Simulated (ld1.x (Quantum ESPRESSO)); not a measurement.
# A PAW potential for V, from input to tests, part 2 of 2

Do these settings give a usable potential? It is generated, then checked for transferability, scattering, ghosts and hardness.

ld1.x (Quantum ESPRESSO) 7.5; PBEsol, scalar-relativistic. Step numbers count through all parts.

**3. Testing the new file in other configurations**

V.test.in reads:

```
 &input
   title='V', zed=23., rel=1, dft='PBESOL', iswitch=2,
   config='[Ar] 3d3 4s2 4p0'
 /
 &test
   file_pseudo='V.UPF', nconf=8,
   configts(1)='3s2 3p6 3d3 4s2 4p0',
   configts(2)='3s2 3p6 3d3 4s1 4p0',
   configts(3)='3s2 3p6 3d3 4s0 4p0',
   configts(4)='3s2 3p6 3d2 4s0 4p0',
   configts(5)='3s2 3p6 3d4 4s1 4p0',
   configts(6)='3s2 3p6 3d3 4s1.5 4p0',
   configts(7)='3s2 3p6 3d2 4s2 4p0',
   configts(8)='3s2 3p6 3d3 4s0 4p2'
 /
```

On the command line:

```console
$ ld1.x < V.test.in > V.test.out
```

V.test.out, the pseudopotential blocks, each with the warnings that came before it:

```text
     Warning: n=3, l=1 expected 1 nodes, found 0
     ---------------------- Testing the pseudopotential ----------------------

     V
     scalar relativistic calculation

     atomic number is 23.00   valence charge is 13.00
     dft =SLA  PW   PSX  PSC   lsd =0 sic =0 latt =0  beta=0.20 tr2=1.0E-14
     mesh =1181 r(mesh) = 100.93793 xmin = -7.00 dx = 0.01250

     n l     nl             e AE (Ry)        e PS (Ry)    De AE-PS (Ry)
     1 0     3S   1( 2.00)       -5.14744       -5.14742       -0.00003
     2 1     3P   1( 6.00)       -3.23003       -3.22998       -0.00005
     3 2     3D   1( 3.00)       -0.38100       -0.38097       -0.00003
     2 0     4S   1( 2.00)       -0.34660       -0.34660       -0.00000
     3 1     4P   1( 0.00)       -0.10476       -0.10476        0.00000

     eps = 2.3E-15  iter =  8

     Etot =   -1895.971570 Ry,    -947.985785 Ha,  -25796.007356 eV
     Etotps =  -211.342317 Ry,    -105.671158 Ha,   -2875.458705 eV

     Ekin =     166.520917 Ry,      83.260458 Ha,    2265.632493 eV
     Encl =    -406.166279 Ry,    -203.083139 Ha,   -5526.173748 eV
     Ehrt =     116.438618 Ry,      58.219309 Ha,    1584.228105 eV
     Ecxc =     -88.135573 Ry,     -44.067786 Ha,   -1199.145556 eV
     (Ecc =      -5.229515 Ry,      -2.614757 Ha,     -71.151174 eV)

     ---------------------- End of pseudopotential test ----------------------

     Warning: n=2, l=1 expected 0 nodes, found 1
     ---------------------- Testing the pseudopotential ----------------------

     V
     [...]
     n l     nl             e AE (Ry)        e PS (Ry)    De AE-PS (Ry)
     1 0     3S   1( 2.00)       -5.70658       -5.70575       -0.00083
     2 1     3P   1( 6.00)       -3.78986       -3.79363        0.00377
     3 2     3D   1( 3.00)       -0.93007       -0.93098        0.00091
     2 0     4S   1( 1.00)       -0.80127       -0.80030       -0.00098
     3 1     4P   1( 0.00)       -0.50029       -0.50029        0.00000

     eps = 5.1E-15  iter = 17

     Etot =   -1895.401986 Ry,    -947.700993 Ha,  -25788.257764 eV
     Etotps =  -210.773098 Ry,    -105.386549 Ha,   -2867.714092 eV
     dEtot_ae =       0.569584 Ry
     dEtot_ps =       0.569219 Ry,   Delta E=       0.000366 Ry

     [...]
     ---------------------- End of pseudopotential test ----------------------

     ---------------------- Testing the pseudopotential ----------------------

     V
     [...]
     n l     nl             e AE (Ry)        e PS (Ry)    De AE-PS (Ry)
     1 0     3S   1( 2.00)       -6.35983       -6.35932       -0.00051
     2 1     3P   1( 6.00)       -4.44263       -4.44775        0.00512  !
     3 2     3D   1( 3.00)       -1.56314       -1.56402        0.00088
     2 0     4S   1( 0.00)       -1.29150       -1.28954       -0.00195
     3 1     4P   1( 0.00)       -0.93631       -0.93631        0.00000

     eps = 3.1E-15  iter = 27

     Etot =   -1894.358087 Ry,    -947.179044 Ha,  -25774.054802 eV
     Etotps =  -209.730727 Ry,    -104.865364 Ha,   -2853.531915 eV
     dEtot_ae =       1.613483 Ry
     dEtot_ps =       1.611589 Ry,   Delta E=       0.001894 Ry

     [...]
     ---------------------- End of pseudopotential test ----------------------

     ---------------------- Testing the pseudopotential ----------------------

     V
     [...]
     n l     nl             e AE (Ry)        e PS (Ry)    De AE-PS (Ry)
     1 0     3S   1( 2.00)       -7.61131       -7.62074        0.00944  !
     2 1     3P   1( 6.00)       -5.67140       -5.68361        0.01220  !
     3 2     3D   1( 2.00)       -2.71285       -2.72098        0.00813  !
     2 0     4S   1( 0.00)       -2.01921       -2.02344        0.00424
     3 1     4P   1( 0.00)       -1.58483       -0.75523       -0.82959  !

     eps = 7.3E-15  iter = 13

     Etot =   -1892.237664 Ry,    -946.118832 Ha,  -25745.204971 eV
     Etotps =  -207.606253 Ry,    -103.803126 Ha,   -2824.626966 eV
     dEtot_ae =       3.733906 Ry
     dEtot_ps =       3.736064 Ry,   Delta E=      -0.002158 Ry

     [...]
     ---------------------- End of pseudopotential test ----------------------

     ---------------------- Testing the pseudopotential ----------------------

     V
     [...]
     n l     nl             e AE (Ry)        e PS (Ry)    De AE-PS (Ry)
     1 0     3S   1( 2.00)       -4.87826       -4.87600       -0.00226
     2 1     3P   1( 6.00)       -2.97185       -2.97568        0.00384
     3 2     3D   1( 4.00)       -0.17940       -0.17970        0.00030
     2 0     4S   1( 1.00)       -0.28537       -0.28465       -0.00072
     3 1     4P   1( 0.00)       -0.07520       -0.07520        0.00000

     eps = 5.9E-15  iter = 21

     Etot =   -1895.928879 Ry,    -947.964439 Ha,  -25795.426508 eV
     Etotps =  -211.300490 Ry,    -105.650245 Ha,   -2874.889619 eV
     dEtot_ae =       0.042692 Ry
     dEtot_ps =       0.041827 Ry,   Delta E=       0.000864 Ry

     [...]
     ---------------------- End of pseudopotential test ----------------------

     ---------------------- Testing the pseudopotential ----------------------

     V
     [...]
     n l     nl             e AE (Ry)        e PS (Ry)    De AE-PS (Ry)
     1 0     3S   1( 2.00)       -5.41387       -5.41350       -0.00038
     2 1     3P   1( 6.00)       -3.49689       -3.49894        0.00205
     3 2     3D   1( 3.00)       -0.64351       -0.64408        0.00058
     2 0     4S   1( 1.50)       -0.56748       -0.56709       -0.00038
     3 1     4P   1( 0.00)       -0.29455       -0.29455        0.00000

     eps = 9.2E-15  iter = 12

     Etot =   -1895.743726 Ry,    -947.871863 Ha,  -25792.907379 eV
     Etotps =  -211.114534 Ry,    -105.557267 Ha,   -2872.359562 eV
     dEtot_ae =       0.227844 Ry
     dEtot_ps =       0.227783 Ry,   Delta E=       0.000061 Ry

     [...]
     ---------------------- End of pseudopotential test ----------------------
```

2 tests gave no usable energy difference (3s2 3p6 3d2 4s2 4p0; 3s2 3p6 3d3 4s0 4p2); the test run stopped with "negative rho".

Excitation and ionisation energies from 3s2 3p6 3d3 4s2 4p0, with the error of the potential. A star marks tests that logged a warning.

| valence configuration | charge | ΔE all-electron (eV) | error AE − PS (meV) |
| --- | --- | --- | --- |
| 3s2 3p6 3d3 4s1 4p0 * | +1 | 7.750 | +5.0 |
| 3s2 3p6 3d3 4s0 4p0 | +2 | 21.953 | +26 |
| 3s2 3p6 3d2 4s0 4p0 | +3 | 50.802 | -29 |
| 3s2 3p6 3d4 4s1 4p0 | 0 | 0.581 | +12 |
| 3s2 3p6 3d3 4s1.5 4p0 | +0.5 | 3.100 | +0.8 |

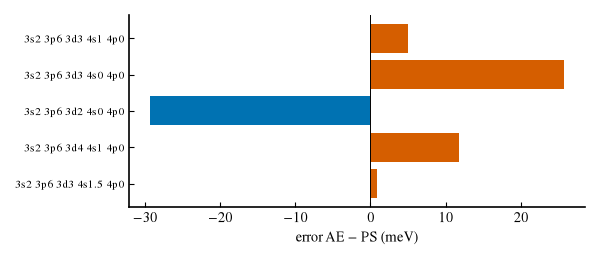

Error of the potential in each test configuration.

**4. Does it scatter like the atom?**

Taken from the files of the generation run. The phase is arctan(r·u′/u) with u = r·R, unwrapped, with energies in Ry. A pole is an energy at which the radial function vanishes at the test radius. The pseudo phase is shifted by a multiple of π to meet the all-electron one at the reference energy. Levels narrower than the energy grid can be missing from the poles. The last column is the largest difference on the grid between −1 and +1 Ry.

| channel | radius (bohr) | reference (Ry) | poles AE | poles PS | window around the reference with phases within 0.05 rad (Ry) | largest difference near zero (rad) |
| --- | --- | --- | --- | --- | --- | --- |
| s | 2.85 | -0.35 | -5.15, 1.42 | -5.15, 1.43 | below 4.1 | 0.000 |
| p | 2.85 | -0.10 | -3.21, 2.27 | -3.21, 2.14 | below 3.4 | 0.009 |
| d | 2.85 | -0.38 | -0.22, 3.66 | -0.22, 3.67 | the whole range | 0.000 |

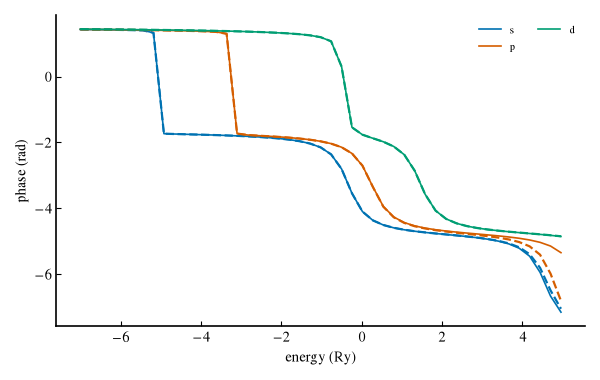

Phases by channel: all-electron solid, pseudo dashed.

**5. Plane-wave convergence, by spherical Bessel functions**

A separate test, outside the generator: the pseudo-atom's Hamiltonian at the reference potential is diagonalised in spherical Bessel functions j_l(qr) that vanish at 20 bohr, with q² up to the cutoff.

All-electron valence levels (Ry): 3s -5.1474, 4s -0.3466, 3p -3.2300, 4p -0.1048, 3d -0.3810. The lowest levels of each channel (Ry) by cutoff; the last column sums, over occupied levels, occupation times the distance from the level at 400 Ry. A positive value at high cutoff is not a bound level.

| cutoff (Ry) | s #1 | s #2 | p #1 | p #2 | d #1 | f #1 | Σ f·Δε (mRy) |
| --- | --- | --- | --- | --- | --- | --- | --- |
| 8 | -5.0152 | -0.2787 | -3.2041 | -0.1047 | 0.0408 | 0.1074 | 1821.2 |
| 12 | -5.1216 | -0.3025 | -3.2297 | -0.1047 | 0.0009 | 0.1074 | 1287.6 |
| 15 | -5.1379 | -0.3116 | -3.2298 | -0.1047 | -0.0778 | 0.1074 | 1000.2 |
| 21 | -5.1469 | -0.3319 | -3.2300 | -0.1047 | -0.3039 | 0.1074 | 261.9 |
| 25 | -5.1471 | -0.3385 | -3.2300 | -0.1048 | -0.3479 | 0.1074 | 116.4 |
| 35 | -5.1473 | -0.3462 | -3.2300 | -0.1048 | -0.3801 | 0.1074 | 3.9 |
| 40 | -5.1474 | -0.3464 | -3.2300 | -0.1048 | -0.3805 | 0.1074 | 2.0 |
| 50 | -5.1474 | -0.3465 | -3.2300 | -0.1048 | -0.3807 | 0.1074 | 1.1 |
| 55 | -5.1474 | -0.3466 | -3.2300 | -0.1048 | -0.3809 | 0.1074 | 0.6 |
| 70 | -5.1475 | -0.3466 | -3.2300 | -0.1048 | -0.3810 | 0.1074 | 0.2 |
| 400 | -5.1475 | -0.3466 | -3.2300 | -0.1048 | -0.3810 | 0.1074 | 0.0 |

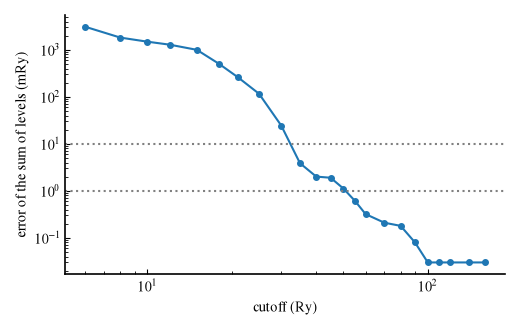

Occupation-weighted error of the valence levels against the cutoff; the dotted lines mark 10 and 1 mRy.

The sum stays within 10 mRy from 35 Ry and within 1 mRy from 55 Ry. The sum leaves out empty levels, which can need more. Ghost test: no level below the all-electron spectrum of its channel (s, p, d, f tested).

**6. What came out**

This closing draws on all 2 parts.

| quantity | value |
| --- | --- |
| cutoffs for 10 and 1 mRy, occupied levels | 35 Ry and 55 Ry |
| bound ghosts | none found |
| largest test error (AE − PS) | -29 meV, for 3s2 3p6 3d2 4s0 4p0 (2 tests unsolved) |
| largest phase difference near zero energy, channels read | 0.009 rad |
| lowest eigenvalue of the overlap (Bessel basis) | 0.028 (s) |

The worst unpolarised test, 3s2 3p6 3d2 4s0 4p0, is off by 29 meV on 50.8 eV; by total energies transferability rates as fair where solved. That test lies far up in energy; among those under 40 eV, nearer to bonding, the largest error is 26 meV. The test run broke off, so later configurations gave nothing; the verdict rests on few tests. By its cutoff, 35 Ry for the looser tolerance, it is soft on the atom at that tolerance. It is free of bound ghosts as far as tested. Near zero energy the phases of the channels with partial waves agree within 0.009 rad.

Cost: the calculation behind this took 2 s (wall time) on one thread of Arm Neoverse V2. The machine was shared with other jobs.
